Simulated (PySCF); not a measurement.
# H2O: a changed input and its effect

System: H2O, charge +1, multiplicity 2.
Method of the first run: UKS r2SCAN-D4/def2-TZVPP (PySCF 2.14.0).

The geometry comes from this level: PBE0-D4/def2-TZVPP. Text and figures count atoms from 1; the logs count them from 0 in places.

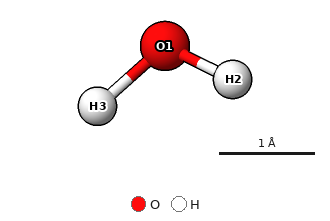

Fig. 1: The structure (ball-and-stick view, seen at an oblique angle; atoms are numbered from 1 in the order of the input).

The input, the first run:
```python
import json, numpy as np
from pyscf import gto, scf, dft, mp, cc, lib
mol = gto.M(atom="""
O      0.001794     0.073953    -0.000600
H     -0.772404    -0.489921    -0.000994
H      0.743739    -0.531656     0.009145
""", basis='def2-TZVPP', charge=1, spin=1, verbose=3, max_memory=4000)
def mean_field(mol):
    mf = dft.UKS(mol, xc='r2scan').density_fit()
    mf.grids.level = 4
    mf.disp = "d4"
    mf.conv_tol = 1e-9; mf.chkfile = None; mf.max_cycle = 100
    return mf
last = {}
def solved(mol):
    mf = mean_field(mol); mf.kernel(last.get('dm'))
    if not mf.converged: mf = mf.newton().run(mf.mo_coeff, mf.mo_occ).undo_soscf()
    for _ in range(2 if mol.verbose or not last else 0):   # follow an internal instability downhill
        mo, _, stable, _ = mf.stability(return_status=True)
        if stable: break
        mf.kernel(mf.make_rdm1(mo, mf.mo_occ))
        if not mf.converged: mf = mf.newton().run(mf.mo_coeff, mf.mo_occ).undo_soscf()
    assert mf.converged
    last['dm'] = mf.make_rdm1()
    return mf
out = {}
def energy(mol, gradient=False):
    mf = out['mf'] = solved(mol)
    e = mf.e_tot
    out.update(e=e, ref=mf.e_tot)
    if not gradient: return e
    return e, mf.nuc_grad_method().kernel()
print('Total energy: %.8f Eh' % energy(mol))
mf = out.pop('mf')
out['s2'] = mf.spin_square()[0]
out['dipole'] = mf.dip_moment(unit='Debye').tolist()
out['x'] = mol.atom_coords(unit='angstrom').tolist()
json.dump(out, open('result.json', 'w'))
```

Launched with:
```bash
OMP_NUM_THREADS=2 python input.py
```

Hardware: 2 threads of AMD EPYC (Zen 3), 189 GiB of memory available, shared host.

Output (the first run):
```
WARN: HOMO -0.419354456562665 >= LUMO -0.419354456562665
converged SCF energy = -75.9637481660224  <S^2> = 0.75381155  2S+1 = 2.0038079
<class 'pyscf.df.df_jk.DFUKS'> wavefunction is stable in the internal stability analysis
Total energy: -75.96374817 Eh
WARN: System has nonzero charge 1; the dipole moment is origin-dependent.
Location of origin: [0. 0. 0.]
Dipole moment(X, Y, Z, Debye): -0.06541, -2.32888,  0.01858
```

For the second run the input was changed thus:
```diff
-    mf = dft.UKS(mol, xc='r2scan').density_fit()
+    mf = dft.UKS(mol, xc='wb97m_v').density_fit()
-    mf.disp = "d4"
+    mf.nlcgrids.level = 1
```

Predict how the results change.

The total energies belong to different methods, so their difference says nothing on which is more stable or more accurate. The functional changes from r2SCAN to wb97m_v.

Output (the second run):
```
WARN: HOMO -0.457016930721004 >= LUMO -0.457016930720997
converged SCF energy = -75.9698609493644  <S^2> = 0.75262122  2S+1 = 2.0026195
WARN: NLC contribution in gen_response is NOT included
<class 'pyscf.df.df_jk.DFUKS'> wavefunction is stable in the internal stability analysis
Total energy: -75.96986095 Eh
WARN: System has nonzero charge 1; the dipole moment is origin-dependent.
Location of origin: [0. 0. 0.]
Dipole moment(X, Y, Z, Debye): -0.06580, -2.34299,  0.01869
```

The two runs side by side:

```csv
quantity,the first run,the second run
outcome,converged,converged
total energy (hartree),−75.963748,−75.969861
⟨S²⟩,0.754,0.753
wall time (shared host),51 s,46 s
```
